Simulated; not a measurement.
# B3F2: a trial structure relaxed

Aim: relax B3F2 from this start, random cell with space group P31m (No. 157), and see where it ends.

Computed with an electronic-structure code (DFT PBE, scalar-relativistic, plane waves, PAW, unless a step's input says otherwise).

## 1. The system as given

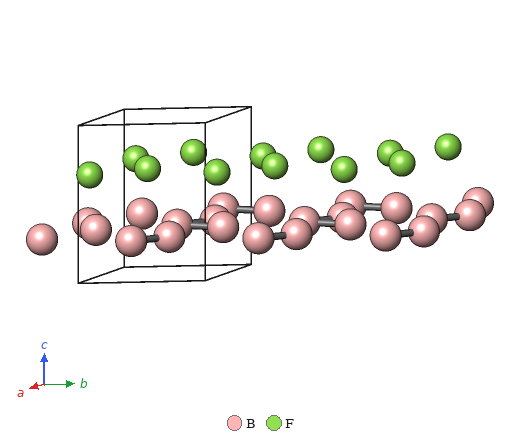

The starting structure, seen slightly off an axis (boron pink, fluorine green). 2×3×1 cells are drawn. Atoms on the faces are drawn again on the opposite ones.

As a file:

```
CELL_PARAMETERS angstrom
3.51034 0.00000 0.00000
-1.75517 3.04004 0.00000
0.00000 0.00000 4.33920
ATOMIC_POSITIONS crystal
B 0.77993 0.00000 0.35804
B 0.22007 0.22007 0.35804
B 0.00000 0.77993 0.35804
F 0.66667 0.33333 0.75000
F 0.33333 0.66667 0.75000
```

## 2. Rough relaxation on the coarse mesh

Input file input.yaml:

```yaml
crystal:
  lattice:
    - [3.5103385465, 0.0, 0.0]
    - [-1.7551692733, 3.0400423572, 0.0]
    - [0.0, 0.0, 4.3392046068]
  atoms:
    - { symbol: B, position: [0.7799289886, 0.0, 0.3580411174] }
    - { symbol: B, position: [0.2200710114, 0.2200710114, 0.3580411174] }
    - { symbol: B, position: [0.0, 0.7799289886, 0.3580411174] }
    - { symbol: F, position: [0.6666666667, 0.3333333333, 0.75] }
    - { symbol: F, position: [0.3333333333, 0.6666666667, 0.75] }
basis:
  ecutwfc: 420
kpoints:
  mp_grid: { grid: [6, 6, 4] }
hamiltonian:
  xc: pbe
scf:
  occupations: { method: gaussian, width: 0.1 }
  lower_state_search: "off"
output:
  forces: true
  stress: true
  eigenvalues: true
relax:
  adjacent_minimum: "off"
  f_tol: 0.04
  max_steps: 70
  cell: { stress_tol: 0.4 }
```

On the command line:

```sh
$ dft run input.yaml --threads 1 --pin off --max-ram 2560MiB --backend cpu --events-out ev --progress --plain --runs-dir out
```

Output:

```text
Warning: RAYON_NUM_THREADS=1 ignored (pool sized by the plan → 1); use --threads N
Engine: dft, aarch64-unknown-linux-gnu
Pseudopotentials: kind: paw
Pseudopotential: B, paw, valence charge 3, recommended cutoff 420 eV (normal), B.paw
Pseudopotential: F, paw, valence charge 7, recommended cutoff 420 eV (normal), F.paw
Functional definition: PBE
  parameter kappa = 0.804
  parameter beta = 0.06672455060314922
  exchange = pbe_x(kappa = kappa, mu = beta*pi^2/3)
  correlation = pbe_c(beta = beta)
Crystal: 5 atoms, lattice volume = 46.306 Å³
Basis set: ecut = 420 eV, 921 PW (Γ), exchange–correlation on 48×48×60 points (8 copies of the dense FFT grid, shifted against one another)
Bands: 17, of which v1, the nominal top of the filled ones, is band 12 counted from 1 (11 counted from 0)
Symmetry: 6 space group operations
Space group: P31m (ITA 157), of the structure as read, at distance tolerance 3.6e-5 Å
k-points: 24 of 144 (time reversal used)
Non-local potential: B, projectors of the file, l = 0: 2, l = 1: 2, l = 2: 1
Non-local potential: F, projectors of the file, l = 0: 2, l = 1: 2, l = 2: 1
PAW form: soft (Blöchl's): semilocal exchange-correlation on the pseudo side does not see the compensation charge
PAW one-centre angular grid: B, 110 points (default); XC on 64 Gauss nodes
PAW one-centre angular grid: F, 110 points (default); XC on 64 Gauss nodes
Initial density: superposition of atomic densities (neutral atoms: chi_scale 0, normalization atom), corrected by the library's trained network
Initial wavefunctions: pseudopotential atomic-orbital guess
Functional: x = pbe(κ = 0.804, μ = 0.2195149727645171), c = pbe(β = 0.06672455060314922)
SCF iter   1: F=—  HF=-2070.412542 eV  |F-HF|=—  |Δ(HF+E_count)|=         —  Δρ=4.01e-2  dr2=9.89e-1  ethr=1.77e-3  ⟨swp⟩=6.1  Hψ=2315  notcnv=0
preconditioner: auto → LDOS  [metal: Δε(μ)=0.023 eV  Ē_g=12.028 eV  σ=0.100 eV  W_gap=0.13  n_scr=8 (ndim 8)  ℏωp=26.2 eV  f_vac=0.020  D(μ)=2.55/eV (n_scr^D=22)  β→1.0]
SCF iter   2: F=—  HF=-2070.404193 eV  |F-HF|=—  |Δ(HF+E_count)|=   8.35e-3  Δρ=6.27e-2  dr2=2.40e0  ethr=1.77e-3  ⟨swp⟩=2.8  Hψ=915  notcnv=0  defer=21  recentre
SCF iter   3: F=—  HF=-2070.299391 eV  |F-HF|=—  |Δ(HF+E_count)|=   1.05e-1  Δρ=2.21e-2  dr2=2.87e-1  ethr=1.77e-3  ⟨swp⟩=2.5  Hψ=689  notcnv=0  defer=22
SCF iter   4: F=—  HF=-2070.273488 eV  |F-HF|=—  |Δ(HF+E_count)|=   2.59e-2  Δρ=6.48e-3  dr2=2.48e-2  ethr=1.25e-3  ⟨swp⟩=1.0  Hψ=556  notcnv=0  defer=22
SCF iter   5: F=—  HF=-2070.271716 eV  |F-HF|=—  |Δ(HF+E_count)|=   1.77e-3  Δρ=7.40e-4  dr2=2.32e-4  ethr=1.08e-4  ⟨swp⟩=1.0  Hψ=395  notcnv=0  defer=22
SCF iter   6: F=—  HF=-2070.271722 eV  |F-HF|=—  |Δ(HF+E_count)|=   6.01e-6  Δρ=2.16e-4  dr2=7.86e-6  ethr=1.01e-6  ⟨swp⟩=2.0  Hψ=502  notcnv=0  defer=22
SCF iter   7: F=—  HF=-2070.271230 eV  |F-HF|=—  |Δ(HF+E_count)|=   4.92e-4  Δρ=8.12e-5  dr2=9.65e-7  ethr=3.42e-8  ⟨swp⟩=2.0  Hψ=667  notcnv=0  defer=22
SCF iter   8: F=—  HF=-2070.271231 eV  |F-HF|=—  |Δ(HF+E_count)|=   5.78e-7  Δρ=4.41e-5  dr2=9.98e-7  ethr=4.20e-9  ⟨swp⟩=2.2  Hψ=634  notcnv=0  defer=22
SCF iter   9: F=—  HF=-2070.271231 eV  |F-HF|=—  |Δ(HF+E_count)|=   1.10e-8  Δρ=2.92e-5  dr2=4.37e-7  ethr=4.20e-9  ⟨swp⟩=1.0  Hψ=386  notcnv=0  defer=22
SCF iter  10: F=-2070.271231 eV  HF=-2070.271231 eV  |F-HF|=3.26e-8  |Δ(HF+E_count)|=   1.48e-8  Δρ=8.66e-6  dr2=3.85e-8  ethr=4.35e-10  ⟨swp⟩=7.4  Hψ=1753  notcnv=0
SCF 1 converged in 10 iterations: F = -2070.271231 eV  dr2 = 3.85e-8
relax step   1: F+E_penalty+E_count = -2070.27123068 eV  Δ(F+E_penalty+E_count) = +0.000e0 eV  max|allowed force component| = 1.691e1 eV/Å  Δτ_max = 0.0000 Å  P = +40.244 GPa  Ω = 46.306 Å³  (10 SCF iters, dr2 threshold 1.00e-7 eV, accepted)
Crystal: 5 atoms, lattice volume = 48.073 Å³
Basis set: ecut = 420 eV, 945 PW (Γ), exchange–correlation on 48×48×60 points (8 copies of the dense FFT grid, shifted against one another)
Initial density: handed on by an earlier stage of this run
Initial wavefunctions: those handed on with the density
SCF iter   1: F=—  HF=-2074.429557 eV  |F-HF|=—  |Δ(HF+E_count)|=         —  Δρ=9.72e-2  dr2=7.06e0  ethr=3.10e-3  ⟨swp⟩=5.8  Hψ=2080  notcnv=0
preconditioner: auto → LDOS  [metal: Δε(μ)=0.016 eV  Ē_g=12.486 eV  σ=0.100 eV  W_gap=0.09  n_scr=8 (ndim 8)  ℏωp=25.7 eV  f_vac=0.040  D(μ)=4.39/eV (n_scr^D=52)  β→1.0]
SCF iter   2: F=—  HF=-2073.084006 eV  |F-HF|=—  |Δ(HF+E_count)|=    1.35e0  Δρ=5.21e-2  dr2=1.75e0  ethr=3.10e-3  ⟨swp⟩=2.1  Hψ=941  notcnv=0  defer=21
SCF iter   3: F=—  HF=-2073.115347 eV  |F-HF|=—  |Δ(HF+E_count)|=   3.13e-2  Δρ=4.42e-2  dr2=1.14e0  ethr=3.10e-3  ⟨swp⟩=2.4  Hψ=608  notcnv=0  defer=22
SCF iter   4: F=—  HF=-2073.050962 eV  |F-HF|=—  |Δ(HF+E_count)|=   6.44e-2  Δρ=1.73e-2  dr2=1.86e-1  ethr=3.10e-3  ⟨swp⟩=1.3  Hψ=573  notcnv=0  defer=22
SCF iter   5: F=—  HF=-2073.056414 eV  |F-HF|=—  |Δ(HF+E_count)|=   5.45e-3  Δρ=5.87e-3  dr2=1.16e-2  ethr=8.08e-4  ⟨swp⟩=1.7  Hψ=438  notcnv=0  defer=22
SCF iter   6: F=—  HF=-2073.057591 eV  |F-HF|=—  |Δ(HF+E_count)|=   1.18e-3  Δρ=4.50e-3  dr2=8.29e-3  ethr=5.04e-5  ⟨swp⟩=1.1  Hψ=398  notcnv=0  defer=22
SCF iter   7: F=—  HF=-2073.058091 eV  |F-HF|=—  |Δ(HF+E_count)|=   4.99e-4  Δρ=2.58e-3  dr2=2.70e-3  ethr=3.60e-5  ⟨swp⟩=1.0  Hψ=386  notcnv=0  defer=22
SCF iter   8: F=—  HF=-2073.058303 eV  |F-HF|=—  |Δ(HF+E_count)|=   2.13e-4  Δρ=1.67e-3  dr2=1.47e-3  ethr=1.17e-5  ⟨swp⟩=1.0  Hψ=386  notcnv=0  defer=22
SCF iter   9: F=—  HF=-2073.058260 eV  |F-HF|=—  |Δ(HF+E_count)|=   4.33e-5  Δρ=8.24e-4  dr2=3.49e-4  ethr=6.39e-6  ⟨swp⟩=1.0  Hψ=386  notcnv=0  defer=22
SCF iter  10: F=—  HF=-2073.057874 eV  |F-HF|=—  |Δ(HF+E_count)|=   3.86e-4  Δρ=1.85e-4  dr2=9.28e-6  ethr=1.52e-6  ⟨swp⟩=1.0  Hψ=386  notcnv=0  defer=22
SCF iter  11: F=—  HF=-2073.057877 eV  |F-HF|=—  |Δ(HF+E_count)|=   2.64e-6  Δρ=6.77e-5  dr2=1.15e-6  ethr=4.04e-8  ⟨swp⟩=2.2  Hψ=578  notcnv=0  defer=22
SCF iter  12: F=-2073.057878 eV  HF=-2073.057877 eV  |F-HF|=1.47e-7  |Δ(HF+E_count)|=   8.03e-7  Δρ=2.23e-5  dr2=1.13e-7  ethr=2.17e-9  ⟨swp⟩=9.4  Hψ=2006  notcnv=0
SCF 2 converged in 12 iterations: F = -2073.057878 eV  dr2 = 1.13e-7
relax step   2: F+E_penalty+E_count = -2073.05787764 eV  Δ(F+E_penalty+E_count) = -2.787e0 eV  max|allowed force component| = 8.699e0 eV/Å  Δτ_max = 0.0847 Å  P = +15.684 GPa  Ω = 48.073 Å³  energy of the carried Pulay correction = -7.286e-3 eV  (12 SCF iters, dr2 threshold 5.00e-7 eV, accepted)
Crystal: 5 atoms, lattice volume = 45.938 Å³
Basis set: ecut = 420 eV, 909 PW (Γ), exchange–correlation on 48×48×60 points (8 copies of the dense FFT grid, shifted against one another)
SCF iter   1: F=—  HF=-2075.953924 eV  |F-HF|=—  |Δ(HF+E_count)|=         —  Δρ=5.39e-2  dr2=1.41e0  ethr=3.10e-3  ⟨swp⟩=6.5  Hψ=2254  notcnv=0
preconditioner: auto → LDOS  [metal: Δε(μ)=0.022 eV  Ē_g=13.200 eV  σ=0.100 eV  W_gap=0.13  n_scr=8 (ndim 8)  ℏωp=26.3 eV  f_vac=0.035  D(μ)=2.32/eV (n_scr^D=22)  β→1.0]
SCF iter   2: F=—  HF=-2075.485583 eV  |F-HF|=—  |Δ(HF+E_count)|=   4.68e-1  Δρ=2.11e-2  dr2=9.60e-2  ethr=3.10e-3  ⟨swp⟩=2.1  Hψ=931  notcnv=0  defer=23
SCF iter   3: F=—  HF=-2075.511485 eV  |F-HF|=—  |Δ(HF+E_count)|=   2.59e-2  Δρ=9.35e-3  dr2=3.35e-2  ethr=4.17e-4  ⟨swp⟩=2.5  Hψ=730  notcnv=0  defer=23
SCF iter   4: F=—  HF=-2075.508513 eV  |F-HF|=—  |Δ(HF+E_count)|=   2.97e-3  Δρ=4.80e-3  dr2=7.60e-3  ethr=1.46e-4  ⟨swp⟩=1.8  Hψ=539  notcnv=0  defer=23
SCF iter   5: F=—  HF=-2075.507767 eV  |F-HF|=—  |Δ(HF+E_count)|=   7.45e-4  Δρ=2.26e-3  dr2=1.27e-3  ethr=3.30e-5  ⟨swp⟩=2.6  Hψ=617  notcnv=0  defer=23
SCF iter   6: F=—  HF=-2075.507913 eV  |F-HF|=—  |Δ(HF+E_count)|=   1.46e-4  Δρ=7.16e-4  dr2=1.17e-4  ethr=5.50e-6  ⟨swp⟩=2.3  Hψ=632  notcnv=0  defer=23
SCF iter   7: F=—  HF=-2075.507258 eV  |F-HF|=—  |Δ(HF+E_count)|=   6.55e-4  Δρ=1.75e-4  dr2=6.48e-6  ethr=5.10e-7  ⟨swp⟩=2.4  Hψ=681  notcnv=0  defer=23
SCF iter   8: F=—  HF=-2075.507264 eV  |F-HF|=—  |Δ(HF+E_count)|=   5.97e-6  Δρ=5.62e-5  dr2=5.68e-7  ethr=2.82e-8  ⟨swp⟩=2.0  Hψ=616  notcnv=0  defer=23
SCF iter   9: F=-2075.507265 eV  HF=-2075.507265 eV  |F-HF|=1.29e-7  |Δ(HF+E_count)|=   6.63e-7  Δρ=1.73e-5  dr2=4.68e-8  ethr=2.17e-9  ⟨swp⟩=8.8  Hψ=1987  notcnv=0
SCF 3 converged in 9 iterations: F = -2075.507265 eV  dr2 = 4.68e-8
relax step   3: F+E_penalty+E_count = -2075.50726472 eV  Δ(F+E_penalty+E_count) = -2.449e0 eV  max|allowed force component| = 4.599e0 eV/Å  Δτ_max = 0.1151 Å  P = +10.142 GPa  Ω = 45.938 Å³  energy of the carried Pulay correction = +1.553e-3 eV  (9 SCF iters, dr2 threshold 5.00e-7 eV, accepted)
[... from here on, the SCF cycles and remarks between the steps are left out ...]
relax step   4: F+E_penalty+E_count = -2075.71984409 eV  Δ(F+E_penalty+E_count) = -2.126e-1 eV  max|allowed force component| = 3.601e0 eV/Å  Δτ_max = 0.1958 Å  P = +20.824 GPa  Ω = 45.438 Å³  energy of the carried Pulay correction = +3.682e-3 eV  (8 SCF iters, dr2 threshold 5.00e-7 eV, accepted)
relax step   5: F+E_penalty+E_count = -2076.41730370 eV  Δ(F+E_penalty+E_count) = -6.975e-1 eV  max|allowed force component| = 1.468e0 eV/Å  Δτ_max = 0.1162 Å  P = +3.716 GPa  Ω = 47.109 Å³  energy of the carried Pulay correction = -3.345e-3 eV  (7 SCF iters, dr2 threshold 5.00e-7 eV, accepted)
relax step   6: F+E_penalty+E_count = -2076.63562956 eV  Δ(F+E_penalty+E_count) = -2.183e-1 eV  max|allowed force component| = 3.134e-1 eV/Å  Δτ_max = 0.1075 Å  P = -1.475 GPa  Ω = 48.994 Å³  energy of the carried Pulay correction = -1.098e-2 eV  (7 SCF iters, dr2 threshold 5.00e-7 eV, accepted)
relax step   7: F+E_penalty+E_count = -2076.64414205 eV  Δ(F+E_penalty+E_count) = -8.512e-3 eV  max|allowed force component| = 3.343e-2 eV/Å  Δτ_max = 0.0263 Å  P = +0.076 GPa  Ω = 49.472 Å³  energy of the carried Pulay correction = -1.287e-2 eV  (5 SCF iters, dr2 threshold 5.00e-7 eV, accepted)
relax step   8: F+E_penalty+E_count = -2076.66394641 eV  Δ(F+E_penalty+E_count) = -1.980e-2 eV  max|allowed force component| = 3.321e-2 eV/Å  Δτ_max = 0.0000 Å  P = +0.706 GPa  Ω = 49.472 Å³  stress off target by 8.39e-1 GPa  SCF on the basis re-selected at this cell (its energy is not comparable with the rows above)  (5 SCF iters)
relax step   9: F+E_penalty+E_count = -2076.66509834 eV  Δ(F+E_penalty+E_count) = -1.152e-3 eV  max|allowed force component| = 2.366e-2 eV/Å  Δτ_max = 0.0158 Å  P = +0.382 GPa  Ω = 50.452 Å³  energy of the carried Pulay correction = -3.373e-3 eV  (5 SCF iters, dr2 threshold 5.00e-7 eV, accepted)
relax step  10: F+E_penalty+E_count = -2076.66326920 eV  Δ(F+E_penalty+E_count) = +1.829e-3 eV  max|allowed force component| = 4.292e-3 eV/Å  Δτ_max = 0.0110 Å  P = +0.035 GPa  Ω = 51.252 Å³  energy of the carried Pulay correction = -6.439e-3 eV  (5 SCF iters, dr2 threshold 5.00e-7 eV, accepted)
relax step  11: F+E_penalty+E_count = -2076.67153779 eV  Δ(F+E_penalty+E_count) = -8.269e-3 eV  max|allowed force component| = 2.242e-3 eV/Å  Δτ_max = 0.0000 Å  P = +0.196 GPa  Ω = 51.252 Å³  stress off target by 4.37e-1 GPa  SCF on the basis re-selected at this cell (its energy is not comparable with the rows above)  (5 SCF iters)
relax step  12: F+E_penalty+E_count = -2076.67048900 eV  Δ(F+E_penalty+E_count) = +1.049e-3 eV  max|allowed force component| = 6.980e-3 eV/Å  Δτ_max = 0.0101 Å  P = +0.127 GPa  Ω = 51.925 Å³  energy of the carried Pulay correction = -2.252e-3 eV  (5 SCF iters, dr2 threshold 4.78e-7 eV, accepted)
iter 1 solved again at ethr=1.21e-7 eV; its pass at ethr=3.10e-3 eV (dr2=2.78e-5 eV) is discarded
SCF iter   1: F=—  HF=-2076.673224 eV  |F-HF|=—  |Δ(HF+E_count)|=         —  Δρ=1.45e-4  dr2=1.55e-6  ethr=1.21e-7  ⟨swp⟩=3.5  Hψ=3260  notcnv=0
preconditioner: auto → LDOS  [insulator: Δε(μ)=0.177 eV  Ē_g=14.015 eV  σ=0.100 eV  W_gap=0.72  n_scr=8 (ndim 8)  ℏωp=24.7 eV  f_vac=0.157  D(μ)=0.78/eV (n_scr^D=2)  ε∞_Penn≈4.1  β→1.0]
SCF iter   2: F=—  HF=-2076.672928 eV  |F-HF|=—  |Δ(HF+E_count)|=   2.96e-4  Δρ=6.99e-5  dr2=1.35e-6  ethr=6.76e-9  ⟨swp⟩=2.0  Hψ=687  notcnv=0
SCF iter   3: F=—  HF=-2076.672927 eV  |F-HF|=—  |Δ(HF+E_count)|=   4.23e-7  Δρ=1.54e-5  dr2=5.33e-8  ethr=5.89e-9  ⟨swp⟩=2.0  Hψ=656  notcnv=0
SCF iter   4: F=-2076.672927 eV  HF=-2076.672927 eV  |F-HF|=2.15e-9  |Δ(HF+E_count)|=   1.01e-7  Δρ=2.00e-6  dr2=8.01e-10  ethr=1.39e-11  ⟨swp⟩=4.1  Hψ=1897  notcnv=0
SCF 13 converged in 4 iterations: F = -2076.672927 eV  dr2 = 8.01e-10
relax step  13: F+E_penalty+E_count = -2076.67292731 eV  Δ(F+E_penalty+E_count) = -2.438e-3 eV  max|allowed force component| = 5.729e-3 eV/Å  Δτ_max = 0.0000 Å  P = +0.151 GPa  Ω = 51.925 Å³  stress off target by 3.17e-1 GPa  SCF on the basis re-selected at this cell (its energy is not comparable with the rows above)  (4 SCF iters)
basis re-selected at this cell: Δ(F+E_penalty+E_count) = -2.438e-3 eV, ΔP = +0.024 GPa vs the last step (what re-selecting the basis moved, of the pressure what is left beyond the Pulay correction that the steps carried, after the strain that the cell walked since its last selection, with what the two solves' SCF thresholds leave and, on support functions, any second-order correction that the steps lacked; it is no measure of the basis error at this ecutwfc). This SCF's stress stands 3.17e-1 GPa from its target on what of the cell is left free (relax.cell.stress_tol is 4.00e-1 GPa) and its largest allowed force component is 5.73e-3 eV/Å (relax.f_tol is 4.00e-2 eV/Å): within both
SCF converged after 4 iterations
Free energy (F): -2076.672927 eV
Harris-Foulkes:  -2076.672927 eV  (|F-HF|=2.15e-9)
Internal energy: -2076.669032 eV  (E = F + TS)
E sigma→0 (E₀):  -2076.670980 eV
Entropy (-TS):   -0.003895 eV (-0.779 meV/atom)
Fermi energy:    5.468328 eV
--- Per-component energies (eV) ---
  E_band       = -102.002615
  E_kinetic    = 544.857549
  E_local      = -1809.809845  (includes V_loc(G=0)·N_el)
  E_nonlocal   = 181.984020
  E_hartree    = 715.857260
  E_xc         = -250.364249
  E_vxc        = -311.904479  (∫ρ·V_xc dr)
  E_paw        = -635.511371  (= ΣΔE_a)
  E_vpaw       = -138.847699  (= ΣTr[D̂ρ^β])
  E_aug_tail   = 0.004142  (compensation charges beyond the density's cutoff)
  E_ewald      = -823.686539
  E_smearing   = -0.003895  (= −TS)
  E_closure    = 0.000000  (closes the sum)
  Σ components = -2076.672927   (vs F -2076.672927, Δ=0.00e0)
--- Forces (eV/Å), atoms counted from 1 ---
  atom   1  B      0.00542115     0.00000000    -0.00380413
  atom   2  B     -0.00271058    -0.00469486    -0.00380413
  atom   3  B     -0.00271058     0.00469486    -0.00380413
  atom   4  F     -0.00000000    -0.00000000     0.00574443
  atom   5  F     -0.00000000     0.00000000     0.00574443
  max |Σ_I F_I| component: 7.65e-5 eV/Å
--- Stress (GPa, compression-positive) ---
        0.068249      -0.000000      -0.000000
       -0.000000       0.068249      -0.000000
       -0.000000      -0.000000       0.317006
  P = ⅓ Tr σ = 0.1512 GPa (1.512 kbar)
--- Band table (eV; the first three rows and the last of 24) ---
  k-point 0: bands = ["-21.4558", "-18.2982", "-7.4913", "-3.1897", "-3.1897", "-2.2580", "-1.2194", "0.0818", "0.0818", "1.7824", "4.3763", "4.3763", "7.1929", "7.3392", "8.8859", "8.8859", "11.6973"]
  k-point 1: bands = ["-21.4537", "-18.2978", "-7.5941", "-3.1854", "-3.1854", "-1.9752", "-1.2440", "0.0881", "0.0881", "1.7918", "4.3454", "4.3454", "6.6829", "7.2835", "8.8362", "8.8362", "12.2483"]
  k-point 2: bands = ["-21.4517", "-18.2973", "-7.6904", "-3.1812", "-3.1812", "-1.6819", "-1.2678", "0.0942", "0.0942", "1.7987", "4.3147", "4.3147", "6.1328", "7.3752", "8.7885", "8.7885", "12.2995"]
  k-point 23: bands = ["-20.0046", "-20.0046", "-6.1037", "-4.6526", "-4.6526", "-2.1383", "-1.0763", "-1.0763", "1.4231", "1.4231", "2.1175", "6.3209", "8.9553", "8.9553", "9.4628", "11.3523", "11.3523"]
--- Relaxed structure (10 steps of the walk, 10 accepted, 3 SCFs on fresh bases) ---
  F+E_penalty+E_count = -2076.67292731 eV   max|allowed force component| = 5.729e-3 eV/Å   (the final SCF, on the basis selected at the relaxed cell)
  cell:  # Å, volume = 51.9246 Å³
    - [3.543331027715407, 2.913876103604591e-11, 3.7607336794343497e-19]
    - [-1.7716655138829385, 3.068614684004596, 3.052417685695219e-19]
    - [4.648723389568964e-19, 7.0408102329922765e-19, 4.775501752831267]
  atoms:
    - { symbol: B, position: [0.685427959235311, -2.270864604241443e-18, 0.4015672053068999] }
    - { symbol: B, position: [0.31457204076468903, 0.3145720407646891, 0.4015672053068999] }
    - { symbol: B, position: [-9.875315111086657e-20, 0.6854279592353111, 0.4015672053068999] }
    - { symbol: F, position: [0.6666666666666667, 0.33333333333333337, 0.6847108681396504] }
    - { symbol: F, position: [0.33333333333333337, 0.6666666666666669, 0.6847108681396504] }
```

Wall time 34 s (1 thread of Arm Neoverse V1, shared host); peak memory 0.31 GiB.

Step by step:

```csv
step,energy from step 1 (eV/cell),largest force component (eV/Å),pressure (GPa),volume (Å³)
1,0.0000,16.9082,40.24,46.31
2,-2.7866,8.6986,15.68,48.07
3,-5.2360,4.5991,10.14,45.94
4,-5.4486,3.6007,20.82,45.44
5,-6.1461,1.4677,3.72,47.11
6,-6.3644,0.3134,-1.47,48.99
7,-6.3729,0.0334,0.08,49.47
8,-6.3927,0.0332,0.71,49.47
9,-6.3939,0.0237,0.38,50.45
10,-6.3920,0.0043,0.04,51.25
11,-6.4003,0.0022,0.20,51.25
12,-6.3993,0.0070,0.13,51.92
13,-6.4017,0.0057,0.15,51.92
```

Step 1 is the start. Steps 8, 11, 13 each repeat the geometry before them on a plane-wave basis chosen anew, so the energy can jump there without any move. The walk judges its steps with a correction for the finite basis (Pulay term) that this column leaves out, so accepted steps can climb here and lower ones be refused.

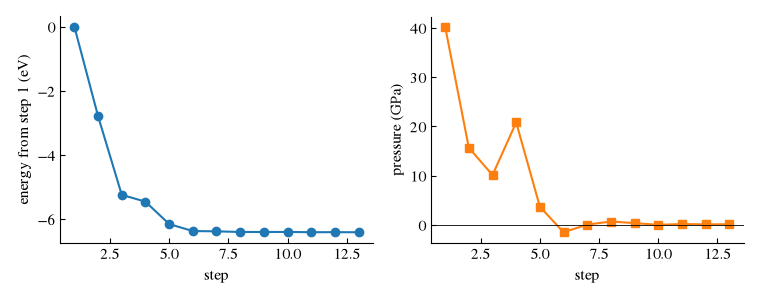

Energy and pressure along the relaxation.

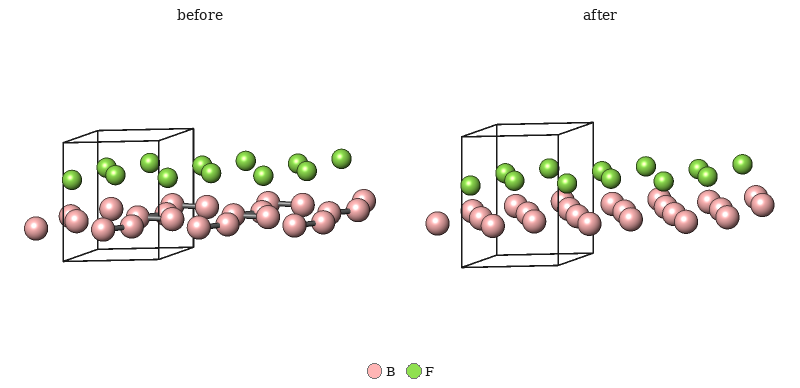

Before and after, at one scale.

|  | before | after | change |
| --- | --- | --- | --- |
| a (Å) | 3.510 | 3.543 | +0.9 % |
| b (Å) | 3.510 | 3.543 | +0.9 % |
| c (Å) | 4.339 | 4.776 | +10.1 % |
| volume (Å³/atom) | 9.26 | 10.38 | +12.1 % |
| shortest distance (Å) | 1.338 | 1.818 | +35.9 % |
| space group (0.01 Å) | P31m | P31m | same |

The end holds layers, chains or molecules that no bond joins, and this functional has no dispersion term, so the space between them comes out too large.

Forces and stress were held to the start's 6 operations: a distortion of lower symmetry was not tested.

(Continued in part 2 of 2.)
